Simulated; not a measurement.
# 81GeO₂–15Li₂O–4Gd₂O₃ (mol %) glass before and after relaxation

An 81GeO₂–15Li₂O–4Gd₂O₃ (mol %) glass at 3.92 g/cm³. The cell comes from a melt at 4000 K, run with the pair potential of Pedone and co-workers (2006) and cooled to 300 K at 10 K/ps. After that the atoms were relaxed with PBE in the fixed cell. The plots compare the cell that the potential left with the relaxed one, as smoothed shares.

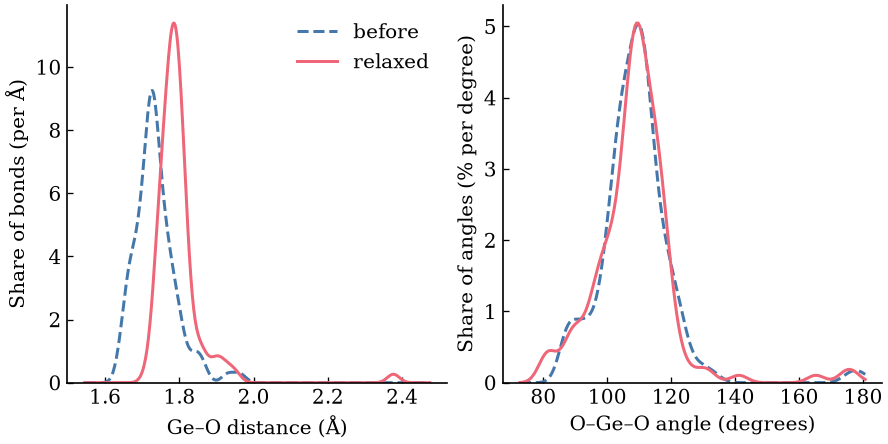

The mean Ge–O bond goes from 1.736 to 1.798 Å. The O–Ge–O angles average 109.1° before and 108.9° after, with standard deviations of 12.1° and 13.4°. The relaxation frees 120 meV per atom; the start was a snapshot at 300 K, so about 39 meV of it is heat, and part of the first spread is thermal motion. One of the 22 Ge atoms ends with another number of O neighbours.

Unless a measurement is named, the values are calculated.

Wall times of the underlying runs (PBE, spin-polarised, Li8Gd2Ge22O51, 83 atoms, k-mesh 1×1×1, cutoff 420 eV), all on 4 threads of Arm Neoverse V2, shared host:

| run | wall time |
| --- | --- |
| SCF and DOS | 57 s |
| relaxation of atoms | 4.7 min |
